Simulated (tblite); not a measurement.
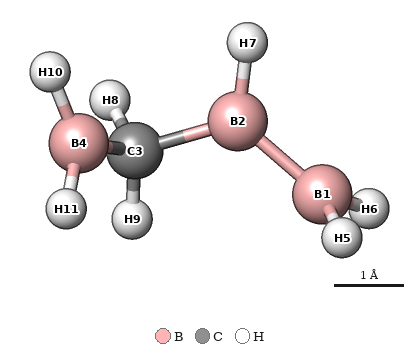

Figure 1. The structure as given in the input (ball-and-stick view, seen at a tilt; atoms are numbered from 1 in the order of the input).

## CH$_{7}$B$_{3}$: geometry relaxation (part 1 of 2)

CH$_{7}$B$_{3}$, SMILES BBCB, computed with GFN2-xTB, R-SCC (tblite 0.8.0).

The geometry comes from this level: GFN2-xTB.

What the program printed
```
step      energy/Eh       max grad     grad norm
   0     -9.353368107    1.792e-04    3.295e-04
   1     -9.353368205    1.471e-04    2.715e-04
   2     -9.353368365    8.833e-05    1.940e-04
   3     -9.353368506    7.389e-05    1.666e-04
   4     -9.353368531    5.217e-05    1.303e-04
   5     -9.353368560    3.288e-05    9.080e-05
   6     -9.353368573    4.370e-05    9.982e-05
   7     -9.353368594    5.070e-05    1.135e-04
   8     -9.353368625    5.474e-05    1.292e-04
   9     -9.353368656    6.173e-05    1.387e-04
  10     -9.353368689    6.977e-05    1.478e-04
  11     -9.353368739    6.769e-05    1.749e-04
  12     -9.353368804    1.023e-04    2.102e-04
  13     -9.353368885    1.032e-04    2.320e-04
  14     -9.353368981    8.362e-05    2.415e-04
  15     -9.353369096    1.220e-04    2.637e-04
  16     -9.353369241    1.537e-04    2.999e-04
  17     -9.353369400    1.384e-04    2.996e-04
  18     -9.353369524    8.155e-05    2.294e-04
  19     -9.353369592    8.101e-05    1.631e-04
  20     -9.353369634    9.382e-05    1.553e-04
  21     -9.353369681    1.012e-04    1.753e-04
  22     -9.353369737    1.027e-04    1.835e-04
  23     -9.353369789    7.581e-05    1.627e-04
  24     -9.353369831    7.124e-05    1.459e-04
  25     -9.353369870    5.490e-05    1.527e-04
  26     -9.353369913    5.774e-05    1.617e-04
  27     -9.353369955    5.038e-05    1.485e-04
  28     -9.353369989    4.522e-05    1.296e-04
  29     -9.353370019    4.885e-05    1.375e-04
  30     -9.353370060    8.141e-05    1.738e-04
  31     -9.353370123    9.779e-05    2.200e-04
  32     -9.353370218    1.020e-04    2.486e-04
  33     -9.353370317    8.267e-05    2.275e-04
  34     -9.353370396    5.860e-05    1.862e-04
  35     -9.353370453    6.441e-05    1.735e-04
  36     -9.353370508    5.851e-05    1.853e-04
  37     -9.353370576    8.270e-05    2.044e-04
  38     -9.353370656    8.461e-05    2.093e-04
  39     -9.353370729    6.508e-05    1.858e-04
  40     -9.353370781    5.884e-05    1.575e-04
  41     -9.353370822    5.334e-05    1.568e-04
  42     -9.353370875    8.073e-05    1.909e-04
  43     -9.353370958    1.102e-04    2.459e-04
  44     -9.353371081    1.394e-04    2.823e-04
  45     -9.353371198    1.107e-04    2.416e-04
  46     -9.353371275    8.174e-05    1.720e-04
  47     -9.353371322    7.531e-05    1.616e-04
  48     -9.353371375    6.420e-05    1.967e-04
  49     -9.353371457    9.492e-05    2.421e-04
  50     -9.353371561    9.458e-05    2.441e-04
  51     -9.353371645    6.545e-05    1.890e-04
  52     -9.353371698    6.080e-05    1.575e-04
  53     -9.353371744    7.203e-05    1.746e-04
  54     -9.353371810    9.369e-05    2.094e-04
  55     -9.353371891    8.009e-05    2.097e-04
  56     -9.353371954    5.841e-05    1.485e-04
  57     -9.353371983    5.081e-05    1.006e-04
  58     -9.353371999    3.525e-05    9.917e-05
  59     -9.353372020    3.579e-05    1.175e-04
  60     -9.353372051    4.080e-05    1.320e-04
  61     -9.353372081    3.423e-05    1.106e-04
  62     -9.353372098    3.023e-05    7.205e-05
  63     -9.353372105    2.560e-05    6.146e-05
converged: True - Optimization terminated successfully.
final geometry (angstrom)
B     -1.255482     1.549728     0.207952
B      0.172678     0.787123     0.314902
C      0.282349    -0.793523     0.489937
B      0.824816    -1.334573    -0.870130
H     -1.797633     1.719336    -0.819576
H     -1.828986     1.981946     1.136674
H      1.203866     1.355432     0.265155
H      1.010588    -0.970802     1.281936
H     -0.670191    -1.237322     0.774503
H      1.971007    -1.301306    -1.105479
H      0.087009    -1.756039    -1.675884
Energy: -9.35337211 Eh
  MO   occupation   energy/eV
   6     2.0000     -11.6757
   7     2.0000     -11.4703
   8     2.0000     -11.3089
   9     2.0000     -11.0281
  10     2.0000     -10.2040
  11     0.0000      -7.0703
  12     0.0000      -6.6628
  13     0.0000      -5.6923
  14     0.0000       5.0073
dipole: 0.7172 D, components -0.0903 -0.0528 0.7095
Charges: B1=+0.1621 B2=+0.1766 C3=-0.1987 B4=+0.2393 H5=-0.0831 H6=-0.0817 H7=-0.0901 H8=+0.0526 H9=+0.0241 H10=-0.0985 H11=-0.1025
```

Trajectory as extended XYZ (Å, eV, eV/Å), 20 of the 64 frames kept, from step=0 to step=63
```
11
Properties=species:S:1:pos:R:3:forces:R:3 step=0 energy=-254.51811
B    -1.2579    1.5542    0.2166   -0.0035  -0.0035   0.0062
B     0.1695    0.7878    0.3017    0.0008   0.0028  -0.0069
C     0.2750   -0.7927    0.4824   -0.0016   0.0033   0.0014
B     0.8366   -1.3391   -0.8673   -0.0014  -0.0092   0.0017
H    -1.8218    1.7206   -0.7996    0.0025   0.0003  -0.0012
H    -1.8114    1.9892    1.1563   -0.0005   0.0007  -0.0025
H     1.2022    1.3514    0.2341    0.0019   0.0002   0.0034
H     0.9925   -0.9641    1.2856    0.0013  -0.0015  -0.0009
H    -0.6811   -1.2346    0.7577    0.0002   0.0006  -0.0002
H     1.9870   -1.3164   -1.0824   -0.0005   0.0037  -0.0021
H     0.1094   -1.7563   -1.6850    0.0008   0.0026   0.0011
11
Properties=species:S:1:pos:R:3:forces:R:3 step=3 energy=-254.51812
B    -1.2582    1.5539    0.2169    0.0005  -0.0013  -0.0038
B     0.1696    0.7880    0.3012    0.0007  -0.0011   0.0004
C     0.2750   -0.7924    0.4824    0.0015  -0.0019  -0.0017
B     0.8366   -1.3398   -0.8671    0.0012   0.0002   0.0026
H    -1.8216    1.7206   -0.7996    0.0018  -0.0006   0.0010
H    -1.8115    1.9893    1.1562   -0.0029   0.0010   0.0021
H     1.2024    1.3514    0.2344    0.0011   0.0008   0.0015
H     0.9926   -0.9642    1.2855   -0.0004   0.0007  -0.0011
H    -0.6811   -1.2345    0.7577   -0.0003   0.0019   0.0007
H     1.9870   -1.3161   -1.0826   -0.0015   0.0014  -0.0009
H     0.1094   -1.7561   -1.6849   -0.0018  -0.0011  -0.0009
11
Properties=species:S:1:pos:R:3:forces:R:3 step=7 energy=-254.51812
B    -1.2582    1.5537    0.2169    0.0006   0.0007   0.0024
B     0.1697    0.7879    0.3011    0.0005   0.0003   0.0012
C     0.2750   -0.7925    0.4823   -0.0005   0.0006   0.0006
B     0.8366   -1.3400   -0.8670   -0.0013   0.0000  -0.0026
H    -1.8214    1.7206   -0.7996    0.0003  -0.0004  -0.0013
H    -1.8117    1.9894    1.1562    0.0002  -0.0016  -0.0024
H     1.2025    1.3515    0.2346   -0.0002  -0.0001   0.0011
H     0.9926   -0.9641    1.2854    0.0008   0.0002   0.0005
H    -0.6812   -1.2342    0.7578   -0.0004   0.0008   0.0005
H     1.9868   -1.3159   -1.0828    0.0002   0.0007  -0.0008
H     0.1092   -1.7562   -1.6849   -0.0002  -0.0010   0.0009
11
Properties=species:S:1:pos:R:3:forces:R:3 step=10 energy=-254.51813
B    -1.2580    1.5536    0.2170    0.0003  -0.0002  -0.0008
B     0.1700    0.7878    0.3014   -0.0014   0.0036   0.0003
C     0.2751   -0.7927    0.4822   -0.0008   0.0036   0.0014
B     0.8364   -1.3402   -0.8672   -0.0006   0.0014   0.0005
H    -1.8210    1.7204   -0.7999    0.0020  -0.0008   0.0007
H    -1.8122    1.9892    1.1559    0.0005  -0.0016  -0.0014
H     1.2027    1.3516    0.2352    0.0000  -0.0009   0.0009
H     0.9927   -0.9640    1.2853    0.0008  -0.0016   0.0002
H    -0.6813   -1.2337    0.7580    0.0001  -0.0019   0.0000
H     1.9866   -1.3154   -1.0832   -0.0003   0.0001  -0.0014
H     0.1090   -1.7566   -1.6848   -0.0008  -0.0017  -0.0005
11
Properties=species:S:1:pos:R:3:forces:R:3 step=13 energy=-254.51813
B    -1.2576    1.5534    0.2170   -0.0007  -0.0001  -0.0053
B     0.1703    0.7882    0.3019    0.0006   0.0006   0.0007
C     0.2752   -0.7924    0.4823    0.0003   0.0008  -0.0001
B     0.8359   -1.3402   -0.8675   -0.0004   0.0036   0.0047
H    -1.8198    1.7198   -0.8002    0.0013  -0.0005  -0.0010
H    -1.8130    1.9885    1.1552   -0.0017   0.0005   0.0041
H     1.2031    1.3517    0.2365    0.0023   0.0008   0.0003
H     0.9931   -0.9640    1.2852   -0.0017  -0.0018  -0.0028
H    -0.6814   -1.2330    0.7584    0.0031  -0.0027  -0.0009
H     1.9861   -1.3144   -1.0841   -0.0036  -0.0004  -0.0010
H     0.1083   -1.7576   -1.6846    0.0004  -0.0007   0.0013
11
Properties=species:S:1:pos:R:3:forces:R:3 step=17 energy=-254.51815
B    -1.2569    1.5530    0.2165   -0.0019   0.0028   0.0060
B     0.1715    0.7893    0.3035    0.0030  -0.0013   0.0001
C     0.2752   -0.7914    0.4824   -0.0003  -0.0022  -0.0002
B     0.8344   -1.3395   -0.8677   -0.0012  -0.0017  -0.0048
H    -1.8168    1.7184   -0.8018   -0.0038   0.0016  -0.0071
H    -1.8153    1.9865    1.1539    0.0010  -0.0013  -0.0017
H     1.2046    1.3522    0.2399    0.0021   0.0018   0.0004
H     0.9938   -0.9645    1.2842    0.0022  -0.0012   0.0007
H    -0.6812   -1.2318    0.7593   -0.0008  -0.0025  -0.0007
H     1.9840   -1.3121   -1.0869   -0.0008   0.0011   0.0009
H     0.1067   -1.7603   -1.6834    0.0003   0.0029   0.0064
11
Properties=species:S:1:pos:R:3:forces:R:3 step=20 energy=-254.51815
B    -1.2567    1.5530    0.2164    0.0005   0.0000  -0.0033
B     0.1722    0.7897    0.3043   -0.0009   0.0009  -0.0004
C     0.2752   -0.7912    0.4825    0.0007  -0.0008   0.0011
B     0.8336   -1.3392   -0.8680    0.0015  -0.0001   0.0007
H    -1.8156    1.7179   -0.8029   -0.0001   0.0011   0.0015
H    -1.8163    1.9856    1.1534   -0.0003  -0.0002  -0.0008
H     1.2055    1.3526    0.2414   -0.0001   0.0001   0.0005
H     0.9942   -0.9648    1.2838    0.0019  -0.0014   0.0006
H    -0.6811   -1.2315    0.7596   -0.0008  -0.0017  -0.0006
H     1.9829   -1.3109   -1.0881    0.0025   0.0014   0.0003
H     0.1059   -1.7613   -1.6824   -0.0048   0.0006   0.0004
11
Properties=species:S:1:pos:R:3:forces:R:3 step=23 energy=-254.51816
B    -1.2565    1.5530    0.2161    0.0014  -0.0015  -0.0032
B     0.1726    0.7900    0.3047   -0.0005  -0.0030   0.0001
C     0.2754   -0.7911    0.4827    0.0013   0.0007   0.0002
B     0.8334   -1.3391   -0.8682   -0.0003   0.0012   0.0029
H    -1.8150    1.7177   -0.8035    0.0002   0.0013   0.0016
H    -1.8170    1.9850    1.1528   -0.0002   0.0003  -0.0008
H     1.2061    1.3528    0.2425   -0.0020  -0.0009   0.0007
H     0.9948   -0.9652    1.2837   -0.0018  -0.0005  -0.0010
H    -0.6811   -1.2315    0.7597    0.0039   0.0010  -0.0001
H     1.9826   -1.3099   -1.0888   -0.0007   0.0004  -0.0006
H     0.1048   -1.7618   -1.6816   -0.0012   0.0011   0.0003
11
Properties=species:S:1:pos:R:3:forces:R:3 step=27 energy=-254.51816
B    -1.2561    1.5528    0.2154   -0.0013  -0.0007   0.0020
B     0.1730    0.7900    0.3052   -0.0008   0.0007  -0.0004
C     0.2757   -0.7909    0.4829    0.0006  -0.0011   0.0004
B     0.8329   -1.3388   -0.8681   -0.0004  -0.0001  -0.0026
H    -1.8142    1.7178   -0.8042   -0.0001   0.0012  -0.0021
H    -1.8177    1.9842    1.1519    0.0019  -0.0004  -0.0018
H     1.2064    1.3530    0.2439   -0.0009  -0.0005   0.0009
H     0.9952   -0.9657    1.2834    0.0019   0.0002   0.0026
H    -0.6805   -1.2314    0.7599   -0.0011  -0.0004   0.0019
H     1.9820   -1.3088   -1.0898   -0.0019  -0.0005  -0.0012
H     0.1035   -1.7621   -1.6806    0.0020   0.0016   0.0005
11
Properties=species:S:1:pos:R:3:forces:R:3 step=30 energy=-254.51817
B    -1.2560    1.5525    0.2151   -0.0014  -0.0006  -0.0042
B     0.1731    0.7899    0.3054   -0.0006  -0.0005   0.0002
C     0.2760   -0.7910    0.4831   -0.0002  -0.0016   0.0024
B     0.8326   -1.3386   -0.8682    0.0000   0.0014   0.0023
H    -1.8137    1.7180   -0.8048    0.0014   0.0003  -0.0006
H    -1.8179    1.9837    1.1512   -0.0004   0.0013   0.0029
H     1.2064    1.3530    0.2449    0.0007   0.0009   0.0006
H     0.9957   -0.9660    1.2835    0.0010   0.0009   0.0003
H    -0.6803   -1.2314    0.7603   -0.0006  -0.0011   0.0020
H     1.9814   -1.3081   -1.0905    0.0011  -0.0007  -0.0021
H     0.1028   -1.7621   -1.6800   -0.0009  -0.0003  -0.0039
11
Properties=species:S:1:pos:R:3:forces:R:3 step=33 energy=-254.51817
B    -1.2560    1.5518    0.2137    0.0017   0.0022  -0.0015
B     0.1732    0.7897    0.3061    0.0013  -0.0043   0.0014
C     0.2768   -0.7913    0.4841   -0.0020   0.0021   0.0018
B     0.8317   -1.3378   -0.8684   -0.0011  -0.0013   0.0031
H    -1.8123    1.7187   -0.8066    0.0001  -0.0007  -0.0020
H    -1.8185    1.9826    1.1496   -0.0016   0.0008   0.0021
H     1.2065    1.3531    0.2477   -0.0008   0.0012   0.0004
H     0.9971   -0.9667    1.2840   -0.0019   0.0013  -0.0032
H    -0.6796   -1.2315    0.7617    0.0032  -0.0018   0.0026
H     1.9800   -1.3065   -1.0930    0.0030   0.0001  -0.0006
H     0.1010   -1.7621   -1.6789   -0.0021   0.0004  -0.0042
11
Properties=species:S:1:pos:R:3:forces:R:3 step=36 energy=-254.51818
B    -1.2559    1.5515    0.2127    0.0012   0.0026   0.0023
B     0.1734    0.7892    0.3066   -0.0013   0.0025   0.0007
C     0.2771   -0.7915    0.4849   -0.0001  -0.0007  -0.0028
B     0.8311   -1.3375   -0.8683    0.0002  -0.0029  -0.0028
H    -1.8114    1.7191   -0.8079    0.0009  -0.0010  -0.0003
H    -1.8189    1.9821    1.1488    0.0001  -0.0006  -0.0026
H     1.2064    1.3533    0.2493   -0.0015  -0.0001   0.0004
H     0.9979   -0.9669    1.2841    0.0010   0.0004  -0.0008
H    -0.6789   -1.2319    0.7628    0.0006  -0.0027   0.0030
H     1.9793   -1.3056   -1.0944   -0.0019   0.0001   0.0022
H     0.0999   -1.7618   -1.6787    0.0008   0.0023   0.0006
11
Properties=species:S:1:pos:R:3:forces:R:3 step=40 energy=-254.51818
B    -1.2554    1.5515    0.2114   -0.0014  -0.0014  -0.0009
B     0.1733    0.7890    0.3076   -0.0009  -0.0005  -0.0005
C     0.2777   -0.7919    0.4856    0.0010  -0.0015   0.0004
B     0.8301   -1.3374   -0.8685   -0.0011   0.0030   0.0008
H    -1.8096    1.7195   -0.8100    0.0024  -0.0004   0.0019
H    -1.8197    1.9810    1.1470   -0.0024   0.0026  -0.0001
H     1.2061    1.3536    0.2523    0.0007  -0.0003   0.0000
H     0.9995   -0.9673    1.2840    0.0027   0.0004  -0.0019
H    -0.6776   -1.2329    0.7652    0.0006  -0.0002  -0.0013
H     1.9778   -1.3040   -1.0966   -0.0008  -0.0014   0.0024
H     0.0979   -1.7612   -1.6781   -0.0008  -0.0003  -0.0009
```

Cost: the tblite run behind this (11 atoms in its input) took 2 s of wall time on one thread of Intel Xeon at 2.5 GHz (Skylake/Cascade Lake). The host was shared with other jobs.
